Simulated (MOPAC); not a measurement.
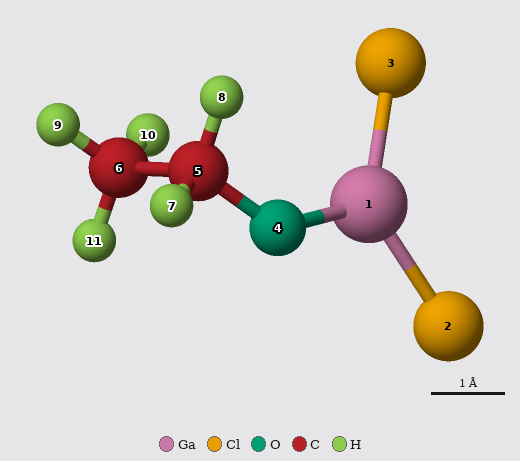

**Figure 1.** The structure (ball-and-stick view, seen at a tilt; atoms are numbered from 1 in the order of the input). Sticks mark near contacts. Bond lengths as drawn: Cl–Ga 2.07 to 2.10 Å, C–C 1.52 Å, C–H 1.09 to 1.10 Å, C–O 1.42 Å and Ga–O 1.77 Å.

Excited-state calculation, with input and output: C$_{2}$H$_{5}$Cl$_{2}$GaO

The run: excited-state calculation of C$_{2}$H$_{5}$Cl$_{2}$GaO (GaCl2(OEt)). Method and program: AM1, closed shell (MOPAC 23.2.5).

The geometry comes from this level: GFN2-xTB.

Input (input.mop)
```
AM1 PECI C.I.=(8,4) 1SCF MECI AUX(PRECISION=6) THREADS=1
C2H5Cl2GaO charge 0

Ga     1.170500 1     1.583540 1    -0.752230 1
Cl     3.113790 1     1.773440 1    -1.445350 1
Cl    -0.463810 1     2.804170 1    -1.240760 1
O      0.983780 1     0.273250 1     0.422780 1
C     -0.178310 1    -0.338860 1     0.953750 1
C     -0.852510 1    -1.237170 1    -0.073060 1
H      0.159970 1    -0.927950 1     1.814470 1
H     -0.890120 1     0.417990 1     1.308520 1
H     -1.731910 1    -1.709720 1     0.356900 1
H     -1.152530 1    -0.634540 1    -0.934610 1
H     -0.158860 1    -2.004160 1    -0.410410 1
```

Machine: 1 thread of Arm Neoverse N1, 98 GiB of memory available, shared host.

Launched with:
```bash
mopac input.mop
```

Output
```
MOPAC v23.2.5
AM1 CALCULATION RESULTS

 *  AM1        - The AM1 Hamiltonian to be used
 *  C.I.=(N,M) - 4 DOUBLY FILLED LEVELS USED IN A C.I. INVOLVING 8 M.O.'S
 *  1SCF       - DO 1 SCF AND THEN STOP
 *  PECI       - SINGLE AND PAIRED ELECTRON EXCITATIONS ONLY
 *  THREADS=1  - MULTI-THREADING NOT USED
 *  AUX        - OUTPUT AUXILIARY INFORMATION
 *  MECI       - M.E.C.I. WORKING TO BE PRINTED
AM1 PECI C.I.=(8,4) 1SCF MECI AUX(PRECISION=6) THREADS=1
 C2H5Cl2GaO charge 0

   ATOM   CHEMICAL          X               Y               Z
  NUMBER   SYMBOL      (ANGSTROMS)     (ANGSTROMS)     (ANGSTROMS)

     1      Ga          1.17050000  *   1.58354000  *  -0.75223000  *
     2      Cl          3.11379000  *   1.77344000  *  -1.44535000  *
     3      Cl         -0.46381000  *   2.80417000  *  -1.24076000  *
     4       O          0.98378000  *   0.27325000  *   0.42278000  *
     5       C         -0.17831000  *  -0.33886000  *   0.95375000  *
     6       C         -0.85251000  *  -1.23717000  *  -0.07306000  *
     7       H          0.15997000  *  -0.92795000  *   1.81447000  *
     8       H         -0.89012000  *   0.41799000  *   1.30852000  *
     9       H         -1.73191000  *  -1.70972000  *   0.35690000  *
    10       H         -1.15253000  *  -0.63454000  *  -0.93461000  *
    11       H         -0.15886000  *  -2.00416000  *  -0.41041000  *

          CARTESIAN COORDINATES

    NO.       ATOM           X           Y           Z

     1        Ga          1.1705      1.5835     -0.7522
     2        Cl          3.1138      1.7734     -1.4453
     3        Cl         -0.4638      2.8042     -1.2408
     4         O          0.9838      0.2732      0.4228
     5         C         -0.1783     -0.3389      0.9538
     6         C         -0.8525     -1.2372     -0.0731
     7         H          0.1600     -0.9280      1.8145
     8         H         -0.8901      0.4180      1.3085
     9         H         -1.7319     -1.7097      0.3569
    10         H         -1.1525     -0.6345     -0.9346
    11         H         -0.1589     -2.0042     -0.4104

           Empirical Formula: C2 H5 O Ga Cl2  =    11 atoms

      MOLECULAR POINT GROUP   :   C1

      RHF CALCULATION, NO. OF DOUBLY OCCUPIED LEVELS = 18

 -------------------------------------------------------------------------------
 AM1 PECI C.I.=(8,4) 1SCF MECI AUX(PRECISION=6) THREADS=1
 C2H5Cl2GaO charge 0

     1SCF WAS SPECIFIED, SO BFGS WAS NOT USED
     SCF FIELD WAS ACHIEVED

                              AM1 CALCULATION

          FINAL HEAT OF FORMATION =        -93.74758 KCAL/MOL =    -392.23988 KJ/MOL

          COSMO AREA              =        158.54 SQUARE ANGSTROMS
          COSMO VOLUME            =        151.37 CUBIC ANGSTROMS

          IONIZATION POTENTIAL    =         11.256797 EV          STATE:   1 SINGLET A
          HOMO LUMO ENERGIES (EV) =        -11.257 -2.808
          NO. OF FILLED LEVELS    =         18
          MOLECULAR WEIGHT        =        185.7019         POINT GROUP:  C1

          MOLECULAR DIMENSIONS (Angstroms)

            Atom       Atom       Distance
            H     9   Cl     2     6.23388
           Cl     3    H     7     4.18132
            H     8    H    11     2.92593

          SCF CALCULATIONS        =          1

          WALL-CLOCK TIME         =      0.023 SECONDS
          COMPUTATION TIME        =      0.019 SECONDS

   ATOM   CHEMICAL          X               Y               Z
  NUMBER   SYMBOL      (ANGSTROMS)     (ANGSTROMS)     (ANGSTROMS)

     1      Ga          1.17050000  *   1.58354000  *  -0.75223000  *
     2      Cl          3.11379000  *   1.77344000  *  -1.44535000  *
     3      Cl         -0.46381000  *   2.80417000  *  -1.24076000  *
     4       O          0.98378000  *   0.27325000  *   0.42278000  *
     5       C         -0.17831000  *  -0.33886000  *   0.95375000  *
     6       C         -0.85251000  *  -1.23717000  *  -0.07306000  *
     7       H          0.15997000  *  -0.92795000  *   1.81447000  *
     8       H         -0.89012000  *   0.41799000  *   1.30852000  *
     9       H         -1.73191000  *  -1.70972000  *   0.35690000  *
    10       H         -1.15253000  *  -0.63454000  *  -0.93461000  *
    11       H         -0.15886000  *  -2.00416000  *  -0.41041000  *

                             CARTESIAN COORDINATES

   1   Ga        1.170500000     1.583540000    -0.752230000
   2   Cl        3.113790000     1.773440000    -1.445350000
   3   Cl       -0.463810000     2.804170000    -1.240760000
   4    O        0.983780000     0.273250000     0.422780000
   5    C       -0.178310000    -0.338860000     0.953750000
   6    C       -0.852510000    -1.237170000    -0.073060000
   7    H        0.159970000    -0.927950000     1.814470000
   8    H       -0.890120000     0.417990000     1.308520000
   9    H       -1.731910000    -1.709720000     0.356900000
  10    H       -1.152530000    -0.634540000    -0.934610000
  11    H       -0.158860000    -2.004160000    -0.410410000

           Empirical Formula: C2 H5 O Ga Cl2  =    11 atoms

      MOLECULAR POINT GROUP   :   C1

                  EIGENVALUES
 -38.50348 -37.71928 -36.54920 -31.65725 -24.00654 -17.38864 -17.11656 -15.94490
 -14.69479 -14.35149 -14.14546 -13.46643 -13.30387 -12.59639 -12.33725 -12.25138
 -11.29953 -11.25680  -2.80844  -1.74321  -1.54873  -1.30830   3.63204   3.81568
   3.97322   4.22511   4.54546   4.81723   4.99229

              NET ATOMIC CHARGES AND DIPOLE CONTRIBUTIONS

  ATOM NO.   TYPE          CHARGE      No. of ELECS.   s-Pop       p-Pop
    1         Ga           0.680065        2.3199     0.26519     2.05475
    2         Cl          -0.209480        7.2095     1.97271     5.23677
    3         Cl          -0.253685        7.2537     1.97303     5.28065
    4          O          -0.437423        6.4374     1.85107     4.58635
    5          C           0.028298        3.9717     1.21633     2.75537
    6          C          -0.236671        4.2367     1.22314     3.01353
    7          H           0.096209        0.9038     0.90379
    8          H           0.070721        0.9293     0.92928
    9          H           0.091288        0.9087     0.90871
   10          H           0.080426        0.9196     0.91957
   11          H           0.090252        0.9097     0.90975
 DIPOLE           X         Y         Z       TOTAL
 POINT-CHG.    -1.368    -1.393     0.734     2.086
 HYBRID        -0.199    -0.028     0.021     0.202
 SUM           -1.567    -1.421     0.755     2.246

          ATOMIC ORBITAL ELECTRON POPULATIONS

     Atom    s        px        py        pz
    1 Ga   0.26519   0.72264   0.67363   0.65848
    2 Cl   1.97271   1.60406   1.84952   1.78319
    3 Cl   1.97303   1.69577   1.75920   1.82569
    4  O   1.85107   1.40569   1.60464   1.57603
    5  C   1.21633   0.85126   0.94996   0.95415
    6  C   1.22314   1.01362   1.00974   0.99017
    7  H   0.90379
    8  H   0.92928
    9  H   0.90871
   10  H   0.91957
   11  H   0.90975

          MULTI-ELECTRON CONFIGURATION INTERACTION CALCULATION

          COMPONENT OF SPIN  =  0.0

           NO OF CONFIGURATIONS CONSIDERED = 49

 CONFIGURATIONS CONSIDERED IN C.I.
 M.O. NUMBER :        15  16  17  18  19  20  21  22
          ENERGY

              1        1   1   1   1   0   0   0   0
          0.0000       1   1   1   1   0   0   0   0

              2        1   1   1   1   0   0   0   0
          3.1852       1   1   1   0   1   0   0   0

              3        1   1   1   1   0   0   0   0
          4.6004       1   1   1   0   0   1   0   0

              4        1   1   1   1   0   0   0   0
          4.6896       1   1   1   0   0   0   1   0

              5        1   1   1   1   0   0   0   0
          4.0335       1   1   1   0   0   0   0   1

              6        1   1   1   1   0   0   0   0
          3.4776       1   1   0   1   1   0   0   0

              7        1   1   1   1   0   0   0   0
          4.3445       1   1   0   1   0   1   0   0

              8        1   1   1   1   0   0   0   0
          4.4969       1   1   0   1   0   0   1   0

              9        1   1   1   1   0   0   0   0
          3.9189       1   1   0   1   0   0   0   1

             10        1   1   1   1   0   0   0   0
          4.6288       1   0   1   1   1   0   0   0

             11        1   1   1   1   0   0   0   0
          4.5653       1   0   1   1   0   1   0   0

             12        1   1   1   1   0   0   0   0
          4.8076       1   0   1   1   0   0   1   0

             13        1   1   1   1   0   0   0   0
          5.7231       1   0   1   1   0   0   0   1

             14        1   1   1   1   0   0   0   0
          4.1639       0   1   1   1   1   0   0   0

             15        1   1   1   1   0   0   0   0
          4.6412       0   1   1   1   0   1   0   0

             16        1   1   1   1   0   0   0   0
          5.0748       0   1   1   1   0   0   1   0

             17        1   1   1   1   0   0   0   0
          5.9100       0   1   1   1   0   0   0   1

             18        1   1   1   0   1   0   0   0
          3.1852       1   1   1   1   0   0   0   0

             19        1   1   1   0   1   0   0   0
          9.3988       1   1   1   0   1   0   0   0

             20        1   1   1   0   0   1   0   0
          4.6004       1   1   1   1   0   0   0   0

             21        1   1   1   0   0   1   0   0
         13.5302       1   1   1   0   0   1   0   0

             22        1   1   1   0   0   0   1   0
          4.6896       1   1   1   1   0   0   0   0

             23        1   1   1   0   0   0   1   0
         15.7463       1   1   1   0   0   0   1   0

             24        1   1   1   0   0   0   0   1
          4.0335       1   1   1   1   0   0   0   0

             25        1   1   1   0   0   0   0   1
         12.0218       1   1   1   0   0   0   0   1

             26        1   1   0   1   1   0   0   0
          3.4776       1   1   1   1   0   0   0   0

             27        1   1   0   1   1   0   0   0
          9.1929       1   1   0   1   1   0   0   0

             28        1   1   0   1   0   1   0   0
          4.3445       1   1   1   1   0   0   0   0

             29        1   1   0   1   0   1   0   0
         12.2825       1   1   0   1   0   1   0   0

             30        1   1   0   1   0   0   1   0
          4.4969       1   1   1   1   0   0   0   0

             31        1   1   0   1   0   0   1   0
         14.5630       1   1   0   1   0   0   1   0

             32        1   1   0   1   0   0   0   1
          3.9189       1   1   1   1   0   0   0   0

             33        1   1   0   1   0   0   0   1
         11.2767       1   1   0   1   0   0   0   1

             34        1   0   1   1   1   0   0   0
          4.6288       1   1   1   1   0   0   0   0

             35        1   0   1   1   1   0   0   0
         11.9173       1   0   1   1   1   0   0   0

             36        1   0   1   1   0   1   0   0
          4.5653       1   1   1   1   0   0   0   0

             37        1   0   1   1   0   1   0   0
         11.1681       1   0   1   1   0   1   0   0

             38        1   0   1   1   0   0   1   0
          4.8076       1   1   1   1   0   0   0   0

             39        1   0   1   1   0   0   1   0
         13.8780       1   0   1   1   0   0   1   0

             40        1   0   1   1   0   0   0   1
          5.7231       1   1   1   1   0   0   0   0

             41        1   0   1   1   0   0   0   1
         17.0984       1   0   1   1   0   0   0   1

             42        0   1   1   1   1   0   0   0
          4.1639       1   1   1   1   0   0   0   0

             43        0   1   1   1   1   0   0   0
         11.2754       0   1   1   1   1   0   0   0

             44        0   1   1   1   0   1   0   0
          4.6412       1   1   1   1   0   0   0   0

             45        0   1   1   1   0   1   0   0
         11.3279       0   1   1   1   0   1   0   0

             46        0   1   1   1   0   0   1   0
          5.0748       1   1   1   1   0   0   0   0

             47        0   1   1   1   0   0   1   0
         14.2014       0   1   1   1   0   0   1   0

             48        0   1   1   1   0   0   0   1
          5.9100       1   1   1   1   0   0   0   0

             49        0   1   1   1   0   0   0   1
         17.3968       0   1   1   1   0   0   0   1

  STATE       ENERGY (EV)        Q.N.  SPIN   SYMMETRY              POLARIZATION
         ABSOLUTE     RELATIVE                                X           Y           Z

    1+   -0.133609    0.000000     1+  SINGLET     A
    2     2.638926    2.772534     1   TRIPLET     A
    3     2.994933    3.128542     2   SINGLET     A         0.0015      0.0181      0.0096
    4     3.030371    3.163979     2   TRIPLET     A
    5     3.248285    3.381894     3   SINGLET     A         0.0214      0.1360      0.0788
    6     3.579681    3.713290     3   TRIPLET     A
    7     3.727361    3.860969     4   SINGLET     A         0.0001      0.0002      0.0007
    8     3.803406    3.937014     4   TRIPLET     A
    9     3.874123    4.007732     5   TRIPLET     A
   10     4.017169    4.150778     6   TRIPLET     A
   11     4.041129    4.174737     7   TRIPLET     A
   12     4.102228    4.235837     8   TRIPLET     A
   13     4.143537    4.277145     5   SINGLET     A         0.0004      0.0009      0.0014
   14     4.220322    4.353930     6   SINGLET     A         0.0001      0.0000      0.0003
   15     4.257721    4.391329     7   SINGLET     A         0.0020      0.0001      0.0057
   16     4.363289    4.496898     9   TRIPLET     A
   17     4.398424    4.532033     8   SINGLET     A         0.0031      0.0247      0.0169
   18     4.462269    4.595877    10   TRIPLET     A
   19     4.567517    4.701125     9   SINGLET     A         0.0318      0.0109      0.0008
   20     4.666633    4.800242    10   SINGLET     A         0.0498      0.0030      0.0010
   21     4.685135    4.818743    11   TRIPLET     A
   22     4.794651    4.928259    12   TRIPLET     A
   23     4.881329    5.014938    11   SINGLET     A         0.0037      0.0020      0.0020
   24     4.914375    5.047984    12   SINGLET     A         0.0013      0.0117      0.0045
   25     4.930538    5.064147    13   TRIPLET     A
   26     4.978151    5.111760    14   TRIPLET     A
   27     4.994099    5.127707    13   SINGLET     A         0.0072      0.0008      0.0028
   28     5.409636    5.543245    14   SINGLET     A         0.3465      0.0458      0.1103
   29     5.614445    5.748053    15   SINGLET     A         0.0161      0.7566      0.5071
   30     5.712441    5.846049    15   TRIPLET     A
   31     5.737008    5.870617    16   TRIPLET     A
   32     5.763340    5.896948    16   SINGLET     A         0.0000      0.0016      0.0009
   33     6.970851    7.104459    17   SINGLET     A         1.9145      0.2730      0.0002
   34     9.239909    9.373518    18   SINGLET     A         0.0013      0.0176      0.0117
   35     9.802905    9.936514    19   SINGLET     A         0.0033      0.0767      0.0498
   36    10.683253   10.816862    20   SINGLET     A         0.0001      0.0004      0.0002
   37    11.061946   11.195555    21   SINGLET     A         0.0000      0.0007      0.0004
   38    11.103338   11.236946    22   SINGLET     A         0.0000      0.0011      0.0007
   39    11.459519   11.593128    23   SINGLET     A         0.0000      0.0009      0.0005
   40    12.045911   12.179520    24   SINGLET     A         0.0000      0.0063      0.0044
   41    12.278375   12.411983    25   SINGLET     A         0.0000      0.0091      0.0051
   42    12.580242   12.713850    26   SINGLET     A         0.0000      0.0008      0.0004
   43    13.456949   13.590557    27   SINGLET     A
   44    13.673634   13.807242    28   SINGLET     A         0.0003      0.0011      0.0005
   45    14.113868   14.247477    29   SINGLET     A         0.0000      0.0000      0.0000
   46    14.975828   15.109436    30   SINGLET     A
   47    16.029953   16.163561    31   SINGLET     A         0.0001      0.0000      0.0001
   48    17.074118   17.207726    32   SINGLET     A         0.0000      0.0001      0.0001
   49    17.828863   17.962472    33   SINGLET     A         0.0000      0.0001      0.0001
           The "+" symbol indicates the root used.

 *                    *
 * JOB ENDED NORMALLY *
 *                    *

 TOTAL JOB TIME:             0.04 SECONDS

 == MOPAC DONE ==
```

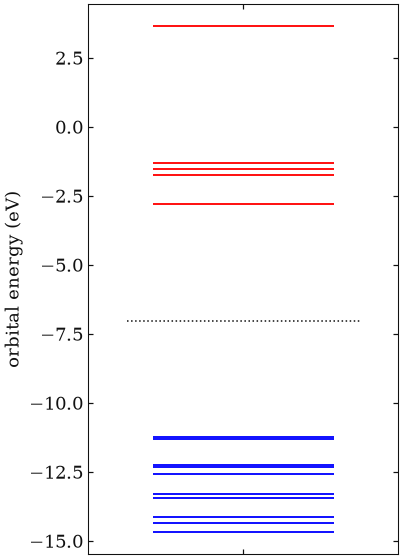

**Figure 2.** Orbital energies near the frontier; the dotted line parts filled from empty levels, and levels within 0.02 eV of each other stand side by side. Highest filled −11.26 eV, lowest empty −2.81 eV, 8.45 eV apart.

Results in brief

```json
{"quantity": "outcome", "value": "converged"}
{"quantity": "heat of formation", "value": "−93.75 kcal/mol"}
{"quantity": "basis functions", "value": "29"}
{"quantity": "HOMO", "value": "−11.26 eV"}
{"quantity": "LUMO", "value": "−2.81 eV"}
{"quantity": "dipole moment", "value": "2.25 D"}
{"quantity": "peak memory", "value": "0.073 GiB"}
```

Remarks

MOPAC's energies along a path are heats of formation.
